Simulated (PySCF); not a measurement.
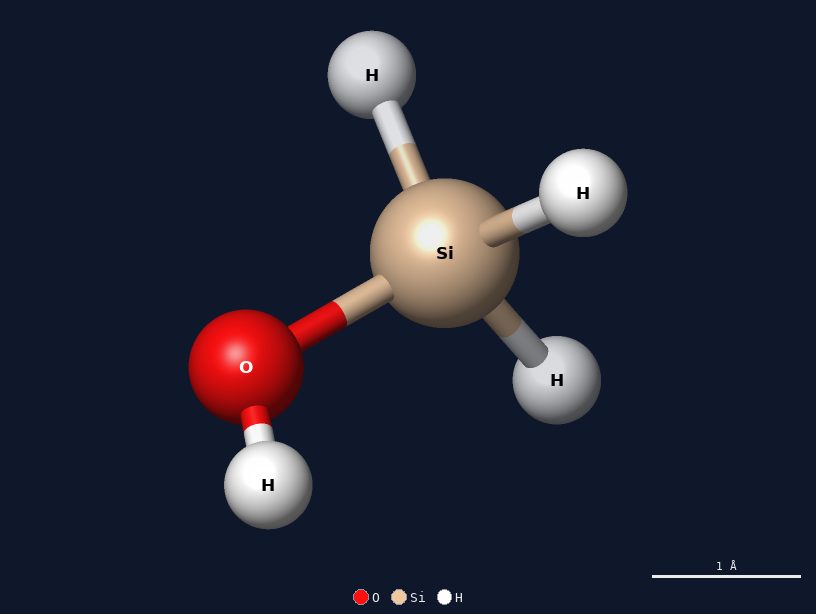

A ball-and-stick model of a molecule. Every bond is drawn as one stick, whatever its order.

The geometry was computed by an optimisation with PBE0-D3(BJ)/def2-SVP. No frequency run is at hand to confirm it as a minimum.

Q: Which formula does it have?

A: H₄OSi, 6 atoms: 4 hydrogen, 1 oxygen and 1 silicon.

Q: Count the bonded pairs by element.

A: 3 Si–H, 1 O–Si, 1 O–H.

Q: Give a SMILES string for it.

A: O[SiH3]

Run time: the PBE0-D3(BJ)/def2-SVP geometry optimisation behind this (6 atoms in its input) took 3.2 s (wall time) on one thread of Arm Neoverse V1, with a peak memory of 0.26 GiB. The host was shared with other jobs, which can slow a run.
